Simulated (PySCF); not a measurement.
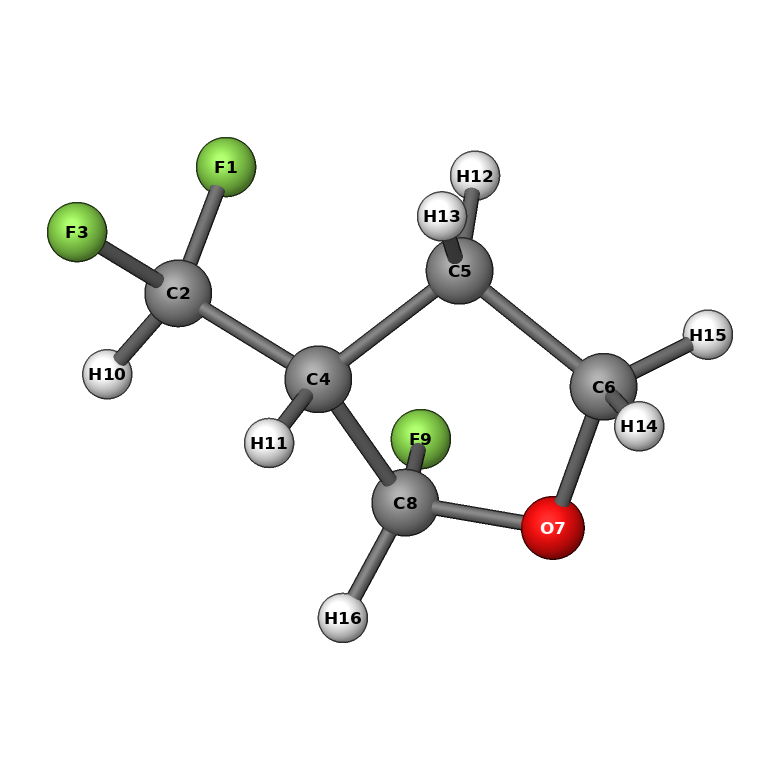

The questions are on isotropic NMR shieldings of the F atoms. Geometry: an end point of a reaction path computed with GFN2-xTB. Level of theory: GIAO PBE0/pcSseg-1 NMR shielding, non-relativistic, gas phase (PySCF 2.14.0).

Give the isotropic NMR shieldings of the F atoms atom by atom.

| atom | σ (ppm) |
| --- | --- |
| F1 | 315.2 |
| F3 | 304.3 |
| F9 | 317.9 |

Time and hardware: the PBE0/pcSseg-1 NMR shielding run behind this (16 atoms in its input) needed 77 s of wall time on one thread (processor not recorded).
